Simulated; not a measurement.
**GeH5N···AsH3: density, localisation and related maps**

```csv
atom,x (Å),y (Å),z (Å)
Ge,-1.1316,-0.4909,1.2262
N,0.6830,-0.2151,1.4160
H,-1.8824,-0.7092,2.5608
H,-1.2997,-1.7359,0.3439
H,-1.6980,0.7574,0.5331
H,0.9618,0.2869,-1.2536
As,0.2539,0.4311,-2.5923
H,0.9141,0.6024,1.9644
H,1.1738,-1.0060,1.8110
H,0.4981,1.9327,-2.6333
H,1.5269,0.1464,-3.3762
```

The reactant side of a reaction path; geometry: PBE0-D4/def2-TZVP.

Computed with an electronic-structure code, RKS PBE0-D4/def2-TZVPP.

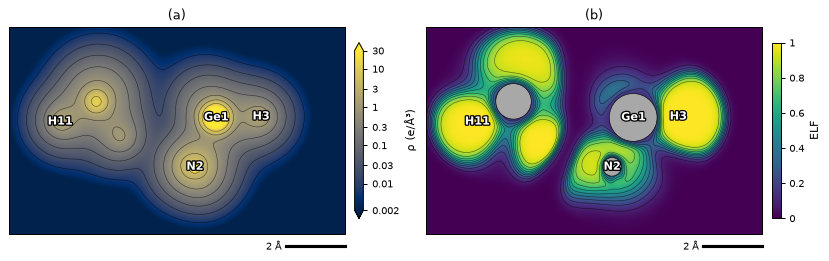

Figure 1. (a) electron density; (b) electron localisation function on the plane of atoms N2, Ge1 and H3. Grey discs cover the atomic cores in the ELF map.

Q: Interpret the plot.

A: The section cuts through Ge, N and H sites.
Ge–N (1.85 Å): ρ is about 0.96 e/Å³ halfway; the ELF peaks at about 0.90 in the valence shell of N, 0.6 Å from its nucleus, and is about 0.50 at the midpoint.
Ge–H (1.55 Å): ρ is about 1 e/Å³ halfway; the ELF climbs to about 1 towards the hydrogen.

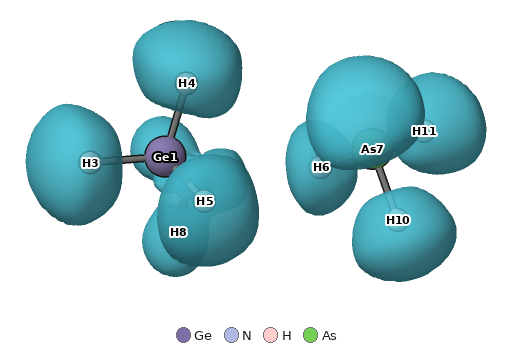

Figure 2. Isosurface of the electron localisation function at 0.8 (cyan), seen from one side. Core shells and regions of very low density are left out.

Q: Describe the localisation domains.

A: The surface consists of six regions around hydrogen nuclei, one lobe on As, pointing away from the bonds (lone pairs) and one joined region spread over several atoms (H, N), in which their bonds and any lone pairs are merged.


N2···H6 (2.73 Å): the ELF dips to about 0.05 between them: a non-bonded, intermolecular contact.

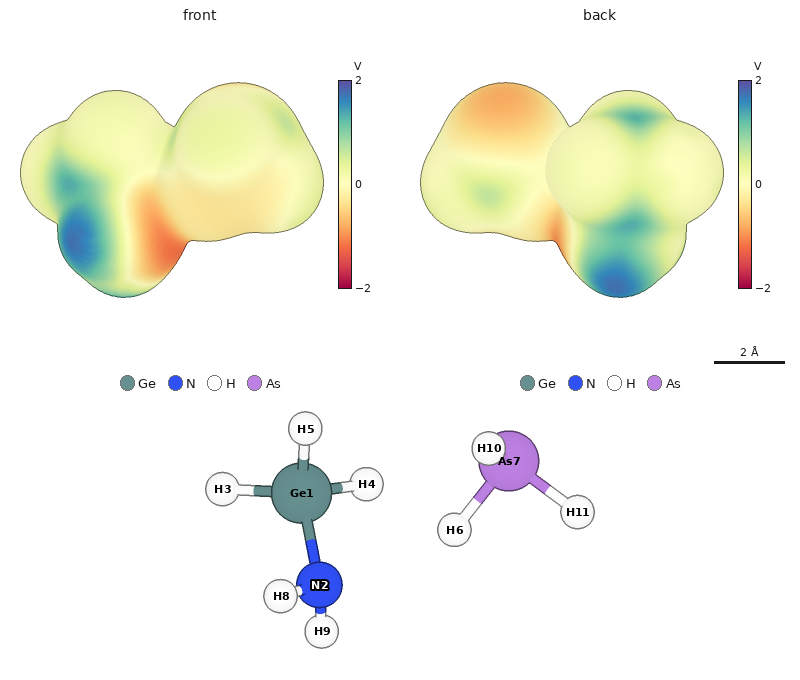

Figure 3. The molecular electrostatic potential painted on the density surface at 0.002 e/bohr³, seen from the front and from behind; red is negative and blue positive. The bare structure is drawn below in the same view.

Q: Which sites attract a positive test charge, and which a negative one?

A: A positive charge is drawn to the negative regions and a negative charge to the positive ones. The most negative region (about −1.1 V, or −25 kcal/mol for a unit charge) lies over the gap between the two molecules, near N2 and H6, the most positive (about +1.7 V, or +39 kcal/mol for a unit charge) over H8 and H9. N2 is a likely acceptor of a hydrogen bond.

Run time: the PBE0-D4/def2-TZVPP run behind this (11 atoms in its input) took 2.1 s of wall time on 8 threads of Arm Neoverse V1. Command: `dft run in.yaml --threads 8 --pin off --events-out ev --progress --plain --max-ram 19148MiB`. The host was shared, and the program was a development build.
